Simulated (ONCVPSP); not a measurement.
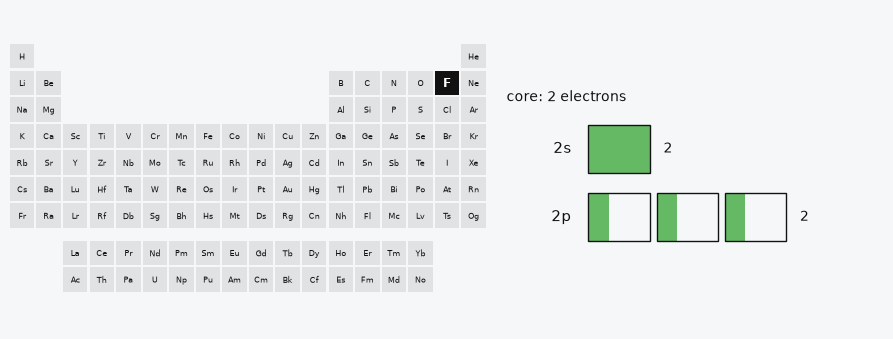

**Figure 1.** Left, the place of fluorine in the periodic table; right, the valence shells of the reference configuration: a box for each of the 2l + 1 orbitals, shaded by the share of the shell that is filled, with the electron count at the right.

**F: pseudopotential generation**

- system: fluorine (F, Z = 9), core [He], reference valence 2s2 2p2 (an ion of charge +3), valence charge 7.
- method: ONCV potential, PBE, scalar-relativistic, made with ONCVPSP 4.0.1

### Input file
```
# ATOM AND REFERENCE CONFIGURATION
# atsym  z   nc   nv     iexc    psfile
  F 9.00    1    2        4      upf
#
#   n    l    f
    1    0    2.00
    2    0    2.00
    2    1    2.00
#
# PSEUDOPOTENTIAL AND OPTIMIZATION
# lmax
    2
#
#   l,   rc,      ep,       ncon, nbas, qcut
    0    0.75    0.00    4    8    9.40
    1    1.45    0.00    4    8   11.40
    2    1.55    0.22    4    8    5.70
#
# LOCAL POTENTIAL
# lloc, lpopt,  rc(5),   dvloc0
    4    2    0.65    4.00
#
# VANDERBILT-KLEINMAN-BYLANDER PROJECTORs
# l, nproj, debl
    0    2    1.90
    1    2    2.10
    2    2    3.90
#
# MODEL CORE CHARGE
# icmod, fcfact, rcfact
    1    0.20    0.00
#
# LOG DERIVATIVE ANALYSIS
# epsh1, epsh2, depsh
   -5.00    5.00    0.04
#
# OUTPUT GRID
# rlmax, drl
    6.00    0.01
#
# TEST CONFIGURATIONS
# ncnf
    4
# nvcnf
#   n    l    f
    2
    2    0    2.00
    2    1    5.00
#
    2
    2    0    2.00
    2    1    4.00
#
    2
    2    0    2.00
    2    1    3.00
#
    2
    2    0    2.00
    2    1    1.00
#
```

Hardware: 1 CPU thread, shared host.

Command:
```bash
oncvpsp.x < F.dat > F.out
```

### Log (extracts)
```
ONCVPSP  (Optimized Norm-Conservinng Vanderbilt PSeudopotential)
scalar-relativistic version 4.0.1

#   n    l    f        energy (Ha)
    1    0    2.00    -2.7244514E+01
    2    0    2.00    -3.3518256E+00
    2    1    2.00    -2.6739052E+00

Reference configufation results
  iterations    21
  all-electron total energy (Ha)   -9.53928083D+01

Begin loop to  construct optimized pseudo wave functions
and semi-local pseudopoentials for all angular momenta

WARNING wellstate: negative energy specified for n= 3 l=  0
WARNING scattering state with energy  0.25000000
WARNING will be used for the first projector

   Wellstate for l =  0  n =  4
     eigenvalue =   0.2500
     asymptotic potential =   0.7500
     half-point radius =  1.8000

Calculating optimized projector #   1

 for l=   0

    Fraction of norm inside rc  0.409392
    Optimizing pswf for qcut=   9.41 a_B^-1,  ecut=  44.25 Ha
    Residual kinetic energy error=  3.10D-03 Ha

    Energy error per electron        Cutoff
         Ha          eV             Ha
         0.01000     0.27211       36.14
         0.00100     0.02721       87.07
         0.00010     0.00272      284.93
         0.00001     0.00027      333.17

Calculating optimized projector #   2

 for l=   0

    Fraction of norm inside rc  0.019292
    Optimizing pswf for qcut=   9.41 a_B^-1,  ecut=  44.25 Ha
    Residual kinetic energy error=  3.51D-04 Ha

    Energy error per electron        Cutoff
         Ha          eV             Ha
         0.01000     0.27211       18.28
         0.00100     0.02721       37.51
         0.00010     0.00272       68.29
         0.00001     0.00027      252.93

WARNING wellstate: negative energy specified for n= 3 l=  1
WARNING scattering state with energy  0.25000000
WARNING will be used for the first projector

   Wellstate for l =  1  n =  5
     eigenvalue =   0.2500
     asymptotic potential =   0.7500
     half-point radius =  5.8337

Calculating optimized projector #   1

 for l=   1

    Fraction of norm inside rc  0.922763
    Optimizing pswf for qcut=  11.39 a_B^-1,  ecut=  64.82 Ha
    Residual kinetic energy error=  2.06D-08 Ha

    Energy error per electron        Cutoff
         Ha          eV             Ha
         0.01000     0.27211       32.52
         0.00100     0.02721       41.12
         0.00010     0.00272       47.83
         0.00001     0.00027       53.55

Calculating optimized projector #   2

 for l=   1

    Fraction of norm inside rc  0.038943
    Optimizing pswf for qcut=  11.39 a_B^-1,  ecut=  64.82 Ha
    Residual kinetic energy error=  4.70D-08 Ha

    Energy error per electron        Cutoff
         Ha          eV             Ha
         0.01000     0.27211       25.51
         0.00100     0.02721       36.57
         0.00010     0.00272       45.58
         0.00001     0.00027       52.72

WARNING wellstate: moderately localized bound state found for n= 3 l=  2
WARNING scattering state with energy  0.05000000
WARNING will be used for the first projector

   Wellstate for l =  2  n =  4
     eigenvalue =   0.0500
     asymptotic potential =   0.5500
     half-point radius =  3.7051

   Wellstate for l =  2  n =  6
     eigenvalue =   3.9500
     asymptotic potential =   4.4500
     half-point radius =  3.0630

Calculating optimized projector #   1

 for l=   2

    Fraction of norm inside rc  0.111658
    Optimizing pswf for qcut=   5.69 a_B^-1,  ecut=  16.22 Ha
    Residual kinetic energy error=  8.48D-04 Ha

    Energy error per electron        Cutoff
         Ha          eV             Ha
         0.01000     0.27211       10.11
         0.00100     0.02721       15.81
         0.00010     0.00272       57.72
         0.00001     0.00027       96.34

Calculating optimized projector #   2

 for l=   2

    Fraction of norm inside rc  0.050841
    Optimizing pswf for qcut=   5.69 a_B^-1,  ecut=  16.22 Ha
    Residual kinetic energy error=  1.40D-02 Ha

    Energy error per electron        Cutoff
         Ha          eV             Ha
         0.01000     0.27211       17.23
         0.00100     0.02721       32.86
         0.00010     0.00272      100.12
         0.00001     0.00027      123.55

Construct Vanderbilt / Kleinmman-Bylander projectors

B matrix Hermiticity error, ll=   0
   1   2   -1.6884E-04

  Orthonormal projector coefficients  1.3029E+01  3.6247E+00

B matrix Hermiticity error, ll=   1
   1   2    9.1812E-05

  Orthonormal projector coefficients -6.2168E+00 -1.1086E+00

B matrix Hermiticity error, ll=   2
   1   2   -5.1166E-05

  Orthonormal projector coefficients -4.8724E+00 -4.2358E+00

Model core correction analysis
  based on d2Exc/dn_idn_j

d2excae - all-electron derivatives

   -8.483637D-02   -7.693356D-02
   -7.679587D-02   -8.127162D-02

d2excps - pseudofunction derivatives with no core correction

   -8.198220D-02   -8.247656D-02
   -8.233259D-02   -8.605117D-02

rms 2nd derivative error    4.805476E-03

Polynomial model core charge

d2excps - pseudofunction derivatives with core correction

   -8.095325D-02   -8.217345D-02
   -8.203017D-02   -8.582399D-02

rms 2nd derivative error    4.760695E-03

Pseudoatom total energy  -19.705121

Diagnostic tests using Vanderbilt-Kleinman-Bylander pseudopotentials
  1 or more projectors used as specified by nproj input data

   l    rcore       rmatch      e in        delta e   norm test  slope test

   0   0.7525286   0.7753770  -3.3518256  -0.0000499   1.0000896   1.0002251
   0   0.7525286   0.7753770   0.2500000   0.0000370   1.0003077   1.0003077

   1   1.4531180   1.4972378  -2.6739052  -0.0000029   1.0000618   1.0000700
   1   1.4531180   1.4972378   0.2500000   0.0000302   1.0000879   1.0000879

   2   1.5519534   1.5990740   0.0500000   0.0000141   1.0000527   1.0000527
   2   1.5519534   1.5990740   3.9500000   0.0000730   1.0002308   1.0002308

 Testing for bound ghosts
   n   l    E NL Schr. Eq   E Basis Diag.   E Cutoff

   1   0       -3.351875       -3.324208    460.52

   2   1       -2.673908       -2.673877    143.77

   3   2       -0.634377       -0.589658    142.73

 Testing for highly-localized positive-energy ghosts
       l    <radius>/rc     E Basis Diag.   E Cutoff

Test configuration 0

   n   l     f        eae           eps        diff
   1   0  2.0000  -27.24451375
   2   0  2.0000   -3.35182559   -3.35187548   -4.99D-05
   2   1  2.0000   -2.67390524   -2.67390815   -2.91D-06

    Total energies and differences
      AE_ref= -9.53928083D+01  AE_tst= -9.53928083D+01  dif=  0.00D+00
      PS_ref= -1.97051214D+01  PS_tst= -1.97051214D+01  dif= -2.13D-14
      PSP excitation error=  2.13D-14

Test configuration 1

   n   l     f        eae           eps        diff
   1   0  2.0000  -24.37853201
   2   0  2.0000   -1.09878951   -1.08988536    8.90D-03
   2   1  5.0000   -0.40834358   -0.41616303   -7.82D-03

    Total energies and differences
      AE_ref= -9.53928083D+01  AE_tst= -9.97443626D+01  dif= -4.35D+00
      PS_ref= -1.97051214D+01  PS_tst= -2.40899021D+01  dif= -4.38D+00
      PSP excitation error=  3.32D-02

Test configuration 2

   n   l     f        eae           eps        diff
   1   0  2.0000  -25.14104769
   2   0  2.0000   -1.74146106   -1.73951342    1.95D-03
   2   1  4.0000   -1.04032161   -1.05401792   -1.37D-02

    Total energies and differences
      AE_ref= -9.53928083D+01  AE_tst= -9.90317940D+01  dif= -3.64D+00
      PS_ref= -1.97051214D+01  PS_tst= -2.33662041D+01  dif= -3.66D+00
      PSP excitation error=  2.21D-02

Test configuration 3

   n   l     f        eae           eps        diff
   1   0  2.0000  -26.10145694
   2   0  2.0000   -2.49865894   -2.50082823   -2.17D-03
   2   1  3.0000   -1.80083139   -1.81385874   -1.30D-02

    Total energies and differences
      AE_ref= -9.53928083D+01  AE_tst= -9.76211871D+01  dif= -2.23D+00
      PS_ref= -1.97051214D+01  PS_tst= -2.19413935D+01  dif= -2.24D+00
      PSP excitation error=  7.89D-03

Test configuration 4

   n   l     f        eae           eps        diff
   1   0  2.0000  -28.56075320
   2   0  2.0000   -4.28883443   -4.27635339    1.25D-02
   2   1  1.0000   -3.64869436   -3.61665746    3.20D-02

    Total energies and differences
      AE_ref= -9.53928083D+01  AE_tst= -9.22396581D+01  dif=  3.15D+00
      PS_ref= -1.97051214D+01  PS_tst= -1.65659904D+01  dif=  3.14D+00
      PSP excitation error=  1.40D-02
```

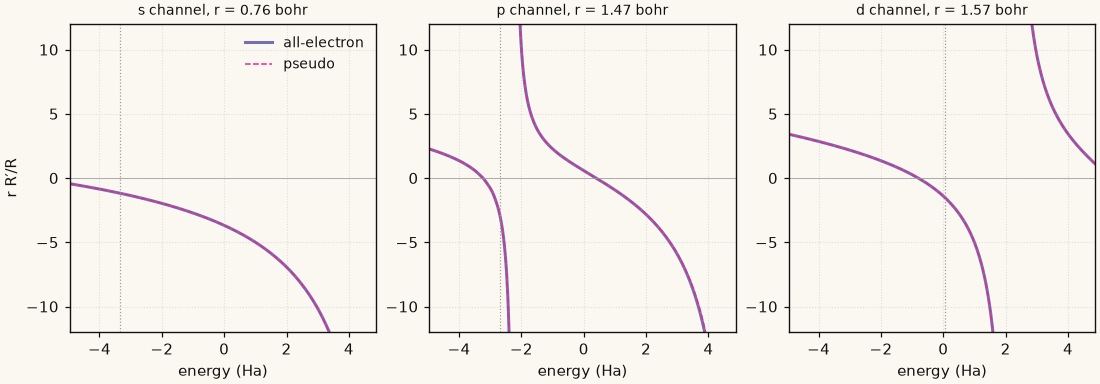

**Figure 2.** Logarithmic derivatives r R′/R at the test radius against energy, all-electron atom (solid) and pseudo-atom (dashed). Here R(r) is the radial function. The dotted line marks the reference energy of the channel. Not drawn: f: not judged.

- Zeros of the logarithmic derivative: s: all-electron nowhere, pseudo nowhere; p: all-electron -3.2 and 0.4 Ha, pseudo -3.2 and 0.4 Ha; d: all-electron -0.8 Ha, pseudo -0.8 Ha.
- Ghost states: the plot shows none: pseudo and all-electron curves have the same branches in all channels drawn. The separate test gives: no bound ghost flagged; no localised positive-energy state flagged.

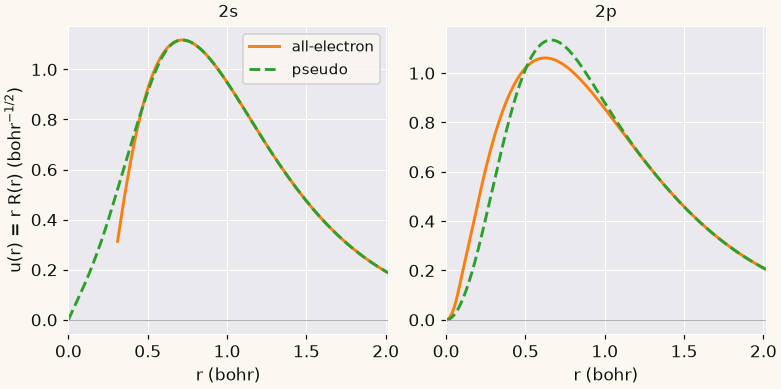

**Figure 3.** Partial waves u(r) = r R(r), all-electron (solid) and pseudo (dashed). The innermost oscillations of some all-electron curves aren't drawn. Reference configuration 2s2 2p2.

- Matching radii: 2s at 0.75 bohr; 2p at 1.45 bohr. The curves merge smoothly, so the plot gives these only roughly.
- Nodes of the pseudo-waves: 2s has no node; 2p has no node.

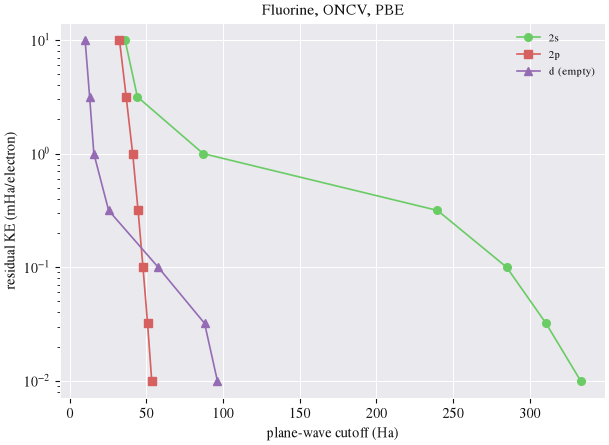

**Figure 4.** Residual kinetic energy of the pseudo-waves (the first of each channel, and further valence shells) beyond the plane-wave cutoff, as the generator prints it.

- Cutoffs for 1 mHa per electron: 2s: 87 Ha; 2p: 41 Ha; d (empty): 16 Ha.
- Hardest wave at 1 mHa per electron: 2s, with rc = 0.75 bohr and qcut = 9.4 1/bohr. The optimisation minimises, but can't always remove, the kinetic energy above qcut²/2 = 44.2 Ha, and a larger rc would as a rule soften the wave at some cost in transferability.
- Cutoffs for the occupied states: 87 Ha for 1 mHa and 285 Ha for 0.1 mHa per electron. The first is set by 2s.

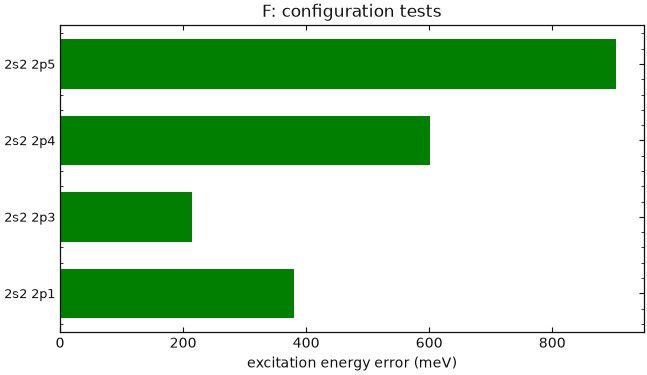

**Figure 5.** Errors, all-electron minus pseudo, of the energies of valence configurations relative to the unpolarised reference 2s2 2p2.

- Worst configuration: 2s2 2p5 (neutral): the error is +903 meV on an all-electron energy of -118.41 eV relative to the reference, or 0.76 %.

### Summary

- outcome: generated
- cutoffs needed: 87 Ha and 285 Ha (the cutoffs at which the residual kinetic energy of the hardest occupied pseudo-wave falls to 1 and 0.1 mHa per electron)
- ghost test: no bound ghost flagged; no localised positive-energy state flagged
- largest excitation error: +903 meV (all-electron minus pseudo) for 2s2 2p5, out of 4 test configurations
- rms error of d²Exc/dni dnj: 4.81 mHa without and 4.76 mHa with the model core
- range over which the phases arctan(r R′/R) at the test radius agree within 0.05 rad (a looser test near the poles than one of phase shifts): s: over the whole range computed; p: over the whole range computed; d: over the whole range computed; f: not judged, local potential alone
- wall time: 2.8 s

### Remarks

An excitation error of 903 meV in its own tests makes this a poorly transferable potential. Warnings of the program, in the generation or the tests: wellstate: moderately localized bound state found for n= 3 l= 2; wellstate: negative energy specified for n= 3 l= 0; wellstate: negative energy specified for n= 3 l= 1.
